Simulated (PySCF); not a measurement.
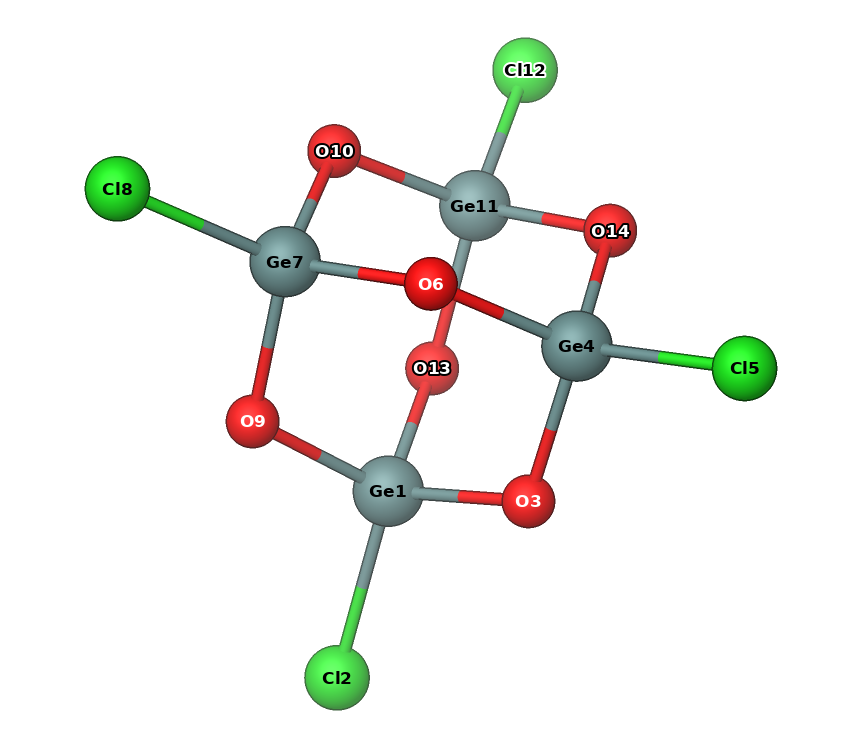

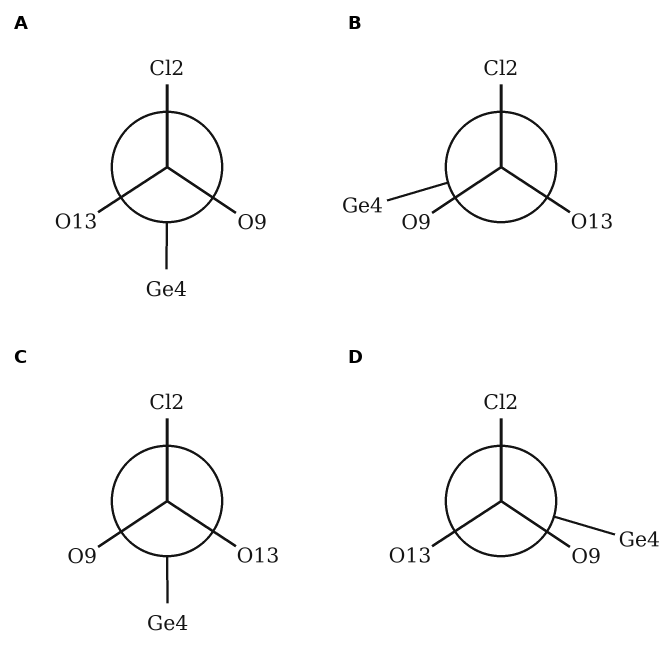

Atoms fade into the background with distance from the viewer. Bonds that would overlap in a projection are set slightly apart. The geometry was computed by an optimisation with PBE0-D3(BJ)/def2-SVP. No frequency run is at hand to confirm it as a minimum.

### Which Newman projection shows the view along Ge1–O3, with Ge1 in front?

C. The torsion angle Cl2–Ge1–O3–Ge4 is 180°, antiperiplanar (anti).

Run time: the PBE0-D3(BJ)/def2-SVP geometry optimisation behind this took 9.1 min (wall time) on 2 threads of Intel Xeon 6975P-C. Shared host.
